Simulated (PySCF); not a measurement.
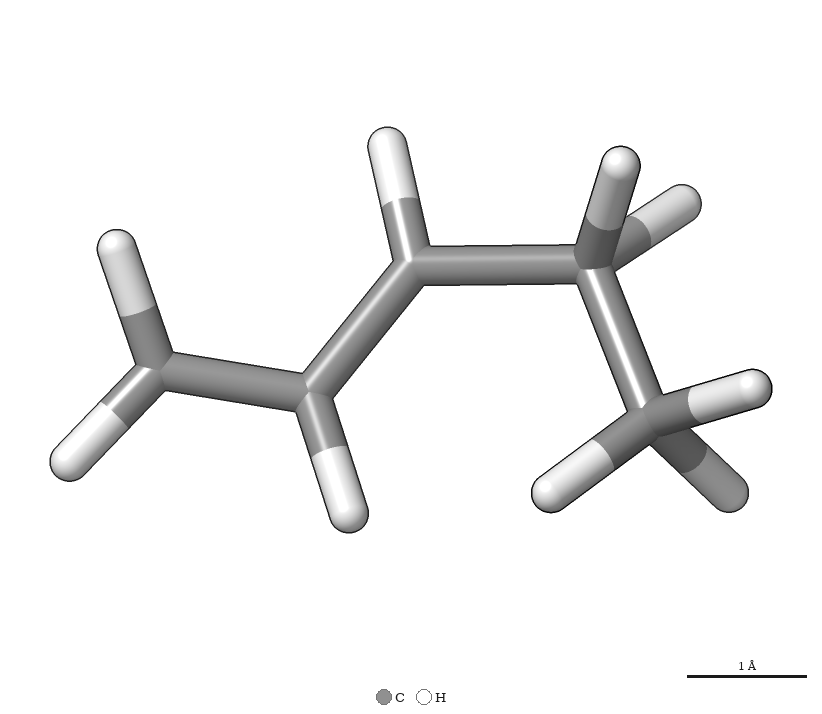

Stick drawing of a structure.

Charge +1, singlet. Geometry: a frame of a GFN2-xTB molecular-dynamics simulation, not a minimum.

Identify the structure.

It has 14 atoms: 5 carbon and 9 hydrogen (C₅H₉⁺). As SMILES it reads `C=C[CH+]CC`. It has no ring. Among its groups: alkene. Coordination, clear cases only: 1 C tetrahedral.

The PBE0/pcSseg-1 NMR shielding run behind this (14 atoms in its input) took 30 s (wall time) on one thread (processor not recorded).
